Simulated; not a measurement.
## Run report: Si$_{4}$H$_{9}$O$_{3}$F, molecular dynamics (part 1 of 2)

Si$_{4}$H$_{9}$O$_{3}$F, computed with RKS PBE0-D4/STO-3G.

It belongs to a series of runs on one base structure; here: dynamics from the last frame of an earlier run. Figures and captions count atoms from 1; the log counts them from 0 in places.

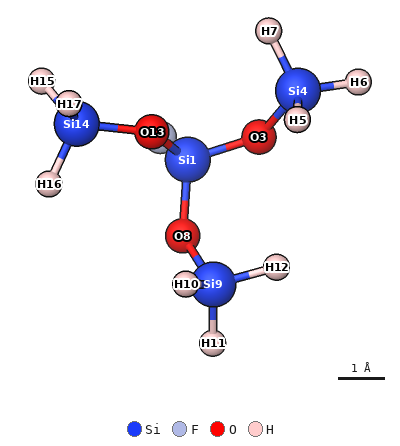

The input geometry (ball-and-stick view, seen at a tilt; atoms are numbered from 1 in the order of the input). Bond lengths as drawn: F–Si 1.62 Å, H–Si 1.38 to 1.48 Å and O–Si 1.64 to 1.70 Å.

**Results in brief**

| quantity | value |
| --- | --- |
| outcome | finished |
| mean temperature over the second half | 684 K |
| trajectory | 112 steps, 112 fs |
| ensemble | nvt_nose_hoover |
| temperature in the input | 700.0 K |
| time step | 1.0 fs |
| potential energy (last step) | −40007.3415 eV |
| mean-field energy (last step) | −40006.8795 eV |
| largest force (length of the vector) (last step) | 3.289 eV/Å |
| hardware | 1 thread of Intel Xeon @ 2.50GHz (Skylake/Cascade Lake), 32 GiB of memory available, shared host |
| wall time | 14 min |
| peak memory | 0.21 GiB |

So short a trajectory is not equilibrated.

**Input**
```yaml
crystal:
  periodic: [false, false, false]
  atoms:
    - { symbol: Si, position_ang: [-0.092556, -0.176962, 0.464267] }
    - { symbol: F, position_ang: [0.342837, 0.121421, 1.995725] }
    - { symbol: O, position_ang: [1.278735, 0.054423, -0.406436] }
    - { symbol: Si, position_ang: [2.129469, -0.99235, -1.441336] }
    - { symbol: H, position_ang: [1.222834, -1.354104, -2.541695] }
    - { symbol: H, position_ang: [3.264757, -0.423836, -1.993762] }
    - { symbol: H, position_ang: [2.515953, -2.227833, -0.748827] }
    - { symbol: O, position_ang: [-1.230384, 1.013414, 0.142374] }
    - { symbol: Si, position_ang: [-1.891941, 1.329729, -1.386423] }
    - { symbol: H, position_ang: [-2.766522, 0.304413, -1.91985] }
    - { symbol: H, position_ang: [-2.481762, 2.675666, -1.211105] }
    - { symbol: H, position_ang: [-0.779656, 1.473437, -2.298482] }
    - { symbol: O, position_ang: [-0.704631, -1.70851, 0.19815] }
    - { symbol: Si, position_ang: [-1.806534, -2.641615, 1.078181] }
    - { symbol: H, position_ang: [-1.403872, -3.08071, 2.423621] }
    - { symbol: H, position_ang: [-3.041245, -1.869371, 1.187686] }
    - { symbol: H, position_ang: [-2.117934, -3.830347, 0.359601] }
basis:
  gaussian: { orbitals: STO-3G }
hamiltonian:
  xc: pbe0
  dispersion: d4
md:
  timestep: 1.0
  n_steps: 112
  ensemble: nvt_nose_hoover
  temperature: 700.0
  initial_velocities: maxwell_boltzmann
  seed: 964872
  nose_hoover: { tau: 50.0, chain_length: 1 }
```

Command:
```bash
dft run input.yaml --threads 1 --pin off --max-ram 2048MiB --backend cpu --events-out ev --progress --plain --runs-dir out
```

**Log**
```
Engine: dft, x86_64-unknown-linux-gnu
Functional definition: PBE0
  parameter a = 0.25
  parameter kappa = 0.804
  parameter beta = 0.06672455060314922
  exchange = (1 - a)*pbe_x(kappa = kappa, mu = beta*pi^2/3) + a*exact_x
  correlation = pbe_c(beta = beta)
895 factors; integrals over basis functions are off by at most 1.0e-5 eV
mean field evaluation 1: about -40001.0617 eV, gradient 4.4e1 eV
mean field evaluation 2: about -40002.5096 eV, gradient 4.1e1 eV
mean field evaluation 4: about -40007.6271 eV, gradient 1.5e0 eV
mean field evaluation 8: about -40007.6172 eV, gradient 1.4e-2 eV
mean field -40007.61718466 eV, -1470.2528133992 hartree, gradient 1.8e-5 eV, S^2 0.000000; 0 other end points of the search recorded, 0 dependent functions left out
the calculation of the forces begins
reference -40007.61720708 eV, -1470.2528142233 hartree; 49, 49 occupied and 16, 16 virtual orbitals, 895 factors
md step     0: t =     0.00 fs  T =   700.0 K  F+E_penalty+E_count = -40008.06202555 eV  E_kin = 1.357230 eV  conserved = -40006.70479557 eV  (22 SCF iters)
these checks for a lower state are left out or cut short: starts, cluster_reference, orbital_swaps, neighbouring_geometries, increment
895 factors; integrals over basis functions are off by at most 1.0e-5 eV
mean field evaluation 16: about -40007.4703 eV, gradient 9.2e-3 eV
mean field -40007.45235217 eV, -1470.2467559169 hartree, gradient 2.2e-5 eV, S^2 0.000000; 0 other end points of the search recorded, 0 dependent functions left out
the calculation of the forces begins
reference -40007.45237460 eV, -1470.2467567412 hartree; 49, 49 occupied and 16, 16 virtual orbitals, 895 factors
md step     1: t =     1.00 fs  T =   621.3 K  F+E_penalty+E_count = -40007.89778181 eV  E_kin = 1.204576 eV  conserved = -40006.69321926 eV  (26 SCF iters, 3 dispersion substeps)
[... from here on the SCF iterations and repeated set-up lines of each step are left out, up to the last step ...]
md step     2: t =     2.00 fs  T =   540.9 K  F+E_penalty+E_count = -40007.73426754 eV  E_kin = 1.048688 eV  conserved = -40006.68570481 eV  (24 SCF iters, 3 dispersion substeps)
md step     3: t =     3.00 fs  T =   514.9 K  F+E_penalty+E_count = -40007.68519960 eV  E_kin = 0.998399 eV  conserved = -40006.68720634 eV  (26 SCF iters, 3 dispersion substeps)
md step     4: t =     4.00 fs  T =   536.8 K  F+E_penalty+E_count = -40007.73273875 eV  E_kin = 1.040706 eV  conserved = -40006.69292904 eV  (25 SCF iters, 3 dispersion substeps)
md step     5: t =     5.00 fs  T =   565.1 K  F+E_penalty+E_count = -40007.79081990 eV  E_kin = 1.095610 eV  conserved = -40006.69681937 eV  (26 SCF iters, 3 dispersion substeps)
md step     6: t =     6.00 fs  T =   566.8 K  F+E_penalty+E_count = -40007.79467916 eV  E_kin = 1.098980 eV  conserved = -40006.69821283 eV  (26 SCF iters, 3 dispersion substeps)
md step     7: t =     7.00 fs  T =   530.8 K  F+E_penalty+E_count = -40007.72261568 eV  E_kin = 1.029118 eV  conserved = -40006.69705333 eV  (26 SCF iters, 3 dispersion substeps)
md step     8: t =     8.00 fs  T =   473.0 K  F+E_penalty+E_count = -40007.60309041 eV  E_kin = 0.917055 eV  conserved = -40006.69073493 eV  (26 SCF iters, 3 dispersion substeps)
md step     9: t =     9.00 fs  T =   445.6 K  F+E_penalty+E_count = -40007.54100070 eV  E_kin = 0.864021 eV  conserved = -40006.68295317 eV  (25 SCF iters, 3 dispersion substeps)
md step    10: t =    10.00 fs  T =   497.1 K  F+E_penalty+E_count = -40007.64435570 eV  E_kin = 0.963865 eV  conserved = -40006.68803280 eV  (26 SCF iters, 3 dispersion substeps)
md step    11: t =    11.00 fs  T =   590.5 K  F+E_penalty+E_count = -40007.83756422 eV  E_kin = 1.144904 eV  conserved = -40006.70225011 eV  (27 SCF iters, 3 dispersion substeps)
md step    12: t =    12.00 fs  T =   633.0 K  F+E_penalty+E_count = -40007.92060605 eV  E_kin = 1.227324 eV  conserved = -40006.70532930 eV  (27 SCF iters, 3 dispersion substeps)
md step    13: t =    13.00 fs  T =   598.6 K  F+E_penalty+E_count = -40007.84179959 eV  E_kin = 1.160638 eV  conserved = -40006.69578522 eV  (27 SCF iters, 3 dispersion substeps)
md step    14: t =    14.00 fs  T =   548.6 K  F+E_penalty+E_count = -40007.73343204 eV  E_kin = 1.063748 eV  conserved = -40006.68683823 eV  (25 SCF iters, 3 dispersion substeps)
md step    15: t =    15.00 fs  T =   545.8 K  F+E_penalty+E_count = -40007.72577279 eV  E_kin = 1.058222 eV  conserved = -40006.68729664 eV  (25 SCF iters, 3 dispersion substeps)
md step    16: t =    16.00 fs  T =   589.9 K  F+E_penalty+E_count = -40007.81451900 eV  E_kin = 1.143752 eV  conserved = -40006.69338980 eV  (23 SCF iters, 3 dispersion substeps)
md step    17: t =    17.00 fs  T =   637.6 K  F+E_penalty+E_count = -40007.90774125 eV  E_kin = 1.236241 eV  conserved = -40006.69738263 eV  (24 SCF iters, 3 dispersion substeps)
md step    18: t =    18.00 fs  T =   654.0 K  F+E_penalty+E_count = -40007.93678109 eV  E_kin = 1.268004 eV  conserved = -40006.69818212 eV  (25 SCF iters, 3 dispersion substeps)
md step    19: t =    19.00 fs  T =   628.9 K  F+E_penalty+E_count = -40007.88394913 eV  E_kin = 1.219303 eV  conserved = -40006.69762274 eV  (25 SCF iters, 3 dispersion substeps)
md step    20: t =    20.00 fs  T =   570.7 K  F+E_penalty+E_count = -40007.76440387 eV  E_kin = 1.106556 eV  conserved = -40006.69426278 eV  (25 SCF iters, 3 dispersion substeps)
md step    21: t =    21.00 fs  T =   514.3 K  F+E_penalty+E_count = -40007.64405527 eV  E_kin = 0.997192 eV  conserved = -40006.68654269 eV  (25 SCF iters, 3 dispersion substeps)
md step    22: t =    22.00 fs  T =   515.8 K  F+E_penalty+E_count = -40007.64147276 eV  E_kin = 1.000045 eV  conserved = -40006.68441239 eV  (25 SCF iters, 3 dispersion substeps)
md step    23: t =    23.00 fs  T =   583.8 K  F+E_penalty+E_count = -40007.78134674 eV  E_kin = 1.131944 eV  conserved = -40006.69613212 eV  (25 SCF iters, 3 dispersion substeps)
md step    24: t =    24.00 fs  T =   642.8 K  F+E_penalty+E_count = -40007.90008536 eV  E_kin = 1.246321 eV  conserved = -40006.70482867 eV  (25 SCF iters, 3 dispersion substeps)
md step    25: t =    25.00 fs  T =   633.1 K  F+E_penalty+E_count = -40007.87052609 eV  E_kin = 1.227494 eV  conserved = -40006.69869752 eV  (25 SCF iters, 3 dispersion substeps)
md step    26: t =    26.00 fs  T =   589.2 K  F+E_penalty+E_count = -40007.77062058 eV  E_kin = 1.142413 eV  conserved = -40006.68837653 eV  (25 SCF iters, 3 dispersion substeps)
md step    27: t =    27.00 fs  T =   579.2 K  F+E_penalty+E_count = -40007.74510220 eV  E_kin = 1.123082 eV  conserved = -40006.68663230 eV  (25 SCF iters, 3 dispersion substeps)
md step    28: t =    28.00 fs  T =   618.2 K  F+E_penalty+E_count = -40007.82151469 eV  E_kin = 1.198562 eV  conserved = -40006.69227144 eV  (24 SCF iters, 3 dispersion substeps)
md step    29: t =    29.00 fs  T =   668.4 K  F+E_penalty+E_count = -40007.91776200 eV  E_kin = 1.295887 eV  conserved = -40006.69636501 eV  (24 SCF iters, 3 dispersion substeps)
md step    30: t =    30.00 fs  T =   695.1 K  F+E_penalty+E_count = -40007.96450236 eV  E_kin = 1.347793 eV  conserved = -40006.69673173 eV  (23 SCF iters, 3 dispersion substeps)
md step    31: t =    31.00 fs  T =   689.2 K  F+E_penalty+E_count = -40007.94703430 eV  E_kin = 1.336368 eV  conserved = -40006.69631998 eV  (24 SCF iters, 3 dispersion substeps)
md step    32: t =    32.00 fs  T =   653.6 K  F+E_penalty+E_count = -40007.87174994 eV  E_kin = 1.267305 eV  conserved = -40006.69558262 eV  (24 SCF iters, 3 dispersion substeps)
md step    33: t =    33.00 fs  T =   601.2 K  F+E_penalty+E_count = -40007.76064545 eV  E_kin = 1.165673 eV  conserved = -40006.69130069 eV  (24 SCF iters, 3 dispersion substeps)
md step    34: t =    34.00 fs  T =   568.6 K  F+E_penalty+E_count = -40007.68693392 eV  E_kin = 1.102469 eV  conserved = -40006.68575675 eV  (24 SCF iters, 3 dispersion substeps)
md step    35: t =    35.00 fs  T =   588.1 K  F+E_penalty+E_count = -40007.72511798 eV  E_kin = 1.140298 eV  conserved = -40006.69118124 eV  (24 SCF iters, 3 dispersion substeps)
md step    36: t =    36.00 fs  T =   621.8 K  F+E_penalty+E_count = -40007.79641232 eV  E_kin = 1.205539 eV  conserved = -40006.70268517 eV  (25 SCF iters, 3 dispersion substeps)
md step    37: t =    37.00 fs  T =   598.5 K  F+E_penalty+E_count = -40007.74429911 eV  E_kin = 1.160412 eV  conserved = -40006.70130984 eV  (23 SCF iters, 3 dispersion substeps)
md step    38: t =    38.00 fs  T =   525.0 K  F+E_penalty+E_count = -40007.58471558 eV  E_kin = 1.017859 eV  conserved = -40006.68957809 eV  (26 SCF iters, 3 dispersion substeps)
md step    39: t =    39.00 fs  T =   476.2 K  F+E_penalty+E_count = -40007.47985245 eV  E_kin = 0.923375 eV  conserved = -40006.68411090 eV  (26 SCF iters, 3 dispersion substeps)
md step    40: t =    40.00 fs  T =   491.5 K  F+E_penalty+E_count = -40007.50930447 eV  E_kin = 0.952955 eV  conserved = -40006.68896530 eV  (25 SCF iters, 3 dispersion substeps)
md step    41: t =    41.00 fs  T =   541.3 K  F+E_penalty+E_count = -40007.60530033 eV  E_kin = 1.049502 eV  conserved = -40006.69396596 eV  (26 SCF iters, 3 dispersion substeps)
md step    42: t =    42.00 fs  T =   585.9 K  F+E_penalty+E_count = -40007.68603856 eV  E_kin = 1.135933 eV  conserved = -40006.69453083 eV  (26 SCF iters, 3 dispersion substeps)
md step    43: t =    43.00 fs  T =   612.5 K  F+E_penalty+E_count = -40007.73053242 eV  E_kin = 1.187578 eV  conserved = -40006.69418616 eV  (27 SCF iters, 3 dispersion substeps)
md step    44: t =    44.00 fs  T =   620.3 K  F+E_penalty+E_count = -40007.73942018 eV  E_kin = 1.202669 eV  conserved = -40006.69510748 eV  (25 SCF iters, 3 dispersion substeps)
md step    45: t =    45.00 fs  T =   607.0 K  F+E_penalty+E_count = -40007.70581495 eV  E_kin = 1.176962 eV  conserved = -40006.69441451 eV  (26 SCF iters, 3 dispersion substeps)
md step    46: t =    46.00 fs  T =   586.4 K  F+E_penalty+E_count = -40007.65339458 eV  E_kin = 1.136913 eV  conserved = -40006.68917185 eV  (26 SCF iters, 3 dispersion substeps)
md step    47: t =    47.00 fs  T =   594.1 K  F+E_penalty+E_count = -40007.66057972 eV  E_kin = 1.151964 eV  conserved = -40006.68850330 eV  (26 SCF iters, 3 dispersion substeps)
md step    48: t =    48.00 fs  T =   628.1 K  F+E_penalty+E_count = -40007.72988566 eV  E_kin = 1.217761 eV  conserved = -40006.69960291 eV  (24 SCF iters, 3 dispersion substeps)
md step    49: t =    49.00 fs  T =   619.8 K  F+E_penalty+E_count = -40007.71081736 eV  E_kin = 1.201636 eV  conserved = -40006.70451503 eV  (27 SCF iters, 3 dispersion substeps)
md step    50: t =    50.00 fs  T =   539.0 K  F+E_penalty+E_count = -40007.53600003 eV  E_kin = 1.045066 eV  conserved = -40006.69367541 eV  (27 SCF iters, 3 dispersion substeps)
md step    51: t =    51.00 fs  T =   452.4 K  F+E_penalty+E_count = -40007.35144860 eV  E_kin = 0.877084 eV  conserved = -40006.68361893 eV  (26 SCF iters, 3 dispersion substeps)
md step    52: t =    52.00 fs  T =   426.1 K  F+E_penalty+E_count = -40007.29731450 eV  E_kin = 0.826122 eV  conserved = -40006.68645366 eV  (27 SCF iters, 3 dispersion substeps)
md step    53: t =    53.00 fs  T =   446.7 K  F+E_penalty+E_count = -40007.33715707 eV  E_kin = 0.866123 eV  conserved = -40006.69252460 eV  (27 SCF iters, 3 dispersion substeps)
md step    54: t =    54.00 fs  T =   470.4 K  F+E_penalty+E_count = -40007.37691040 eV  E_kin = 0.912123 eV  conserved = -40006.69308101 eV  (27 SCF iters, 3 dispersion substeps)
md step    55: t =    55.00 fs  T =   483.7 K  F+E_penalty+E_count = -40007.39355341 eV  E_kin = 0.937773 eV  conserved = -40006.69139509 eV  (25 SCF iters, 3 dispersion substeps)
md step    56: t =    56.00 fs  T =   492.9 K  F+E_penalty+E_count = -40007.40392390 eV  E_kin = 0.955591 eV  conserved = -40006.69167556 eV  (28 SCF iters, 3 dispersion substeps)
md step    57: t =    57.00 fs  T =   498.2 K  F+E_penalty+E_count = -40007.40711076 eV  E_kin = 0.965970 eV  conserved = -40006.69255373 eV  (28 SCF iters, 3 dispersion substeps)
md step    58: t =    58.00 fs  T =   501.9 K  F+E_penalty+E_count = -40007.40261844 eV  E_kin = 0.973120 eV  conserved = -40006.68927875 eV  (28 SCF iters, 3 dispersion substeps)
md step    59: t =    59.00 fs  T =   530.2 K  F+E_penalty+E_count = -40007.44536236 eV  E_kin = 1.027915 eV  conserved = -40006.68608587 eV  (28 SCF iters, 3 dispersion substeps)
md step    60: t =    60.00 fs  T =   596.2 K  F+E_penalty+E_count = -40007.57233786 eV  E_kin = 1.156014 eV  conserved = -40006.69483793 eV  (28 SCF iters, 3 dispersion substeps)
md step    61: t =    61.00 fs  T =   641.6 K  F+E_penalty+E_count = -40007.65901206 eV  E_kin = 1.243911 eV  conserved = -40006.70461052 eV  (28 SCF iters, 3 dispersion substeps)
md step    62: t =    62.00 fs  T =   604.1 K  F+E_penalty+E_count = -40007.56897537 eV  E_kin = 1.171315 eV  conserved = -40006.69833162 eV  (28 SCF iters, 3 dispersion substeps)
md step    63: t =    63.00 fs  T =   519.3 K  F+E_penalty+E_count = -40007.38152624 eV  E_kin = 1.006794 eV  conserved = -40006.68559336 eV  (28 SCF iters, 3 dispersion substeps)
md step    64: t =    64.00 fs  T =   466.6 K  F+E_penalty+E_count = -40007.26891322 eV  E_kin = 0.904623 eV  conserved = -40006.68428646 eV  (28 SCF iters, 3 dispersion substeps)
md step    65: t =    65.00 fs  T =   459.4 K  F+E_penalty+E_count = -40007.25274574 eV  E_kin = 0.890750 eV  conserved = -40006.69080751 eV  (28 SCF iters, 3 dispersion substeps)
md step    66: t =    66.00 fs  T =   456.3 K  F+E_penalty+E_count = -40007.23941375 eV  E_kin = 0.884799 eV  conserved = -40006.69238865 eV  (28 SCF iters, 3 dispersion substeps)
md step    67: t =    67.00 fs  T =   438.3 K  F+E_penalty+E_count = -40007.19259456 eV  E_kin = 0.849913 eV  conserved = -40006.68945450 eV  (28 SCF iters, 3 dispersion substeps)
md step    68: t =    68.00 fs  T =   418.9 K  F+E_penalty+E_count = -40007.14447594 eV  E_kin = 0.812197 eV  conserved = -40006.68792174 eV  (28 SCF iters, 3 dispersion substeps)
md step    69: t =    69.00 fs  T =   408.8 K  F+E_penalty+E_count = -40007.11714838 eV  E_kin = 0.792651 eV  conserved = -40006.68896236 eV  (28 SCF iters, 3 dispersion substeps)
md step    70: t =    70.00 fs  T =   407.6 K  F+E_penalty+E_count = -40007.10467977 eV  E_kin = 0.790249 eV  conserved = -40006.68785965 eV  (28 SCF iters, 3 dispersion substeps)
md step    71: t =    71.00 fs  T =   430.1 K  F+E_penalty+E_count = -40007.13406855 eV  E_kin = 0.833914 eV  conserved = -40006.68305119 eV  (28 SCF iters, 3 dispersion substeps)
md step    72: t =    72.00 fs  T =   503.8 K  F+E_penalty+E_count = -40007.26938394 eV  E_kin = 0.976774 eV  conserved = -40006.68633460 eV  (28 SCF iters, 3 dispersion substeps)
md step    73: t =    73.00 fs  T =   600.4 K  F+E_penalty+E_count = -40007.45612616 eV  E_kin = 1.164098 eV  conserved = -40006.69879079 eV  (24 SCF iters, 3 dispersion substeps)
md step    74: t =    74.00 fs  T =   641.0 K  F+E_penalty+E_count = -40007.52155197 eV  E_kin = 1.242815 eV  conserved = -40006.70030306 eV  (28 SCF iters, 3 dispersion substeps)
md step    75: t =    75.00 fs  T =   612.9 K  F+E_penalty+E_count = -40007.43993807 eV  E_kin = 1.188374 eV  conserved = -40006.68817795 eV  (28 SCF iters, 3 dispersion substeps)
md step    76: t =    76.00 fs  T =   588.9 K  F+E_penalty+E_count = -40007.37309525 eV  E_kin = 1.141739 eV  conserved = -40006.68250839 eV  (28 SCF iters, 3 dispersion substeps)
md step    77: t =    77.00 fs  T =   607.3 K  F+E_penalty+E_count = -40007.40125417 eV  E_kin = 1.177461 eV  conserved = -40006.68955400 eV  (28 SCF iters, 3 dispersion substeps)
md step    78: t =    78.00 fs  T =   627.8 K  F+E_penalty+E_count = -40007.42994677 eV  E_kin = 1.217328 eV  conserved = -40006.69359123 eV  (28 SCF iters, 3 dispersion substeps)
md step    79: t =    79.00 fs  T =   616.6 K  F+E_penalty+E_count = -40007.38918169 eV  E_kin = 1.195461 eV  conserved = -40006.69012463 eV  (27 SCF iters, 3 dispersion substeps)
md step    80: t =    80.00 fs  T =   587.4 K  F+E_penalty+E_count = -40007.31380951 eV  E_kin = 1.138862 eV  conserved = -40006.68639552 eV  (27 SCF iters, 3 dispersion substeps)
md step    81: t =    81.00 fs  T =   564.1 K  F+E_penalty+E_count = -40007.25398146 eV  E_kin = 1.093648 eV  conserved = -40006.68631236 eV  (26 SCF iters, 3 dispersion substeps)
md step    82: t =    82.00 fs  T =   552.3 K  F+E_penalty+E_count = -40007.21732561 eV  E_kin = 1.070828 eV  conserved = -40006.68672970 eV  (27 SCF iters, 3 dispersion substeps)
md step    83: t =    83.00 fs  T =   558.2 K  F+E_penalty+E_count = -40007.21064451 eV  E_kin = 1.082344 eV  conserved = -40006.68289125 eV  (26 SCF iters, 3 dispersion substeps)
md step    84: t =    84.00 fs  T =   608.5 K  F+E_penalty+E_count = -40007.29205748 eV  E_kin = 1.179781 eV  conserved = -40006.68212749 eV  (26 SCF iters, 3 dispersion substeps)
md step    85: t =    85.00 fs  T =   700.6 K  F+E_penalty+E_count = -40007.46433508 eV  E_kin = 1.358303 eV  conserved = -40006.69312860 eV  (26 SCF iters, 3 dispersion substeps)
md step    86: t =    86.00 fs  T =   765.4 K  F+E_penalty+E_count = -40007.57730201 eV  E_kin = 1.484001 eV  conserved = -40006.69971480 eV  (27 SCF iters, 3 dispersion substeps)
md step    87: t =    87.00 fs  T =   762.2 K  F+E_penalty+E_count = -40007.54133930 eV  E_kin = 1.477911 eV  conserved = -40006.68987948 eV  (26 SCF iters, 3 dispersion substeps)
```
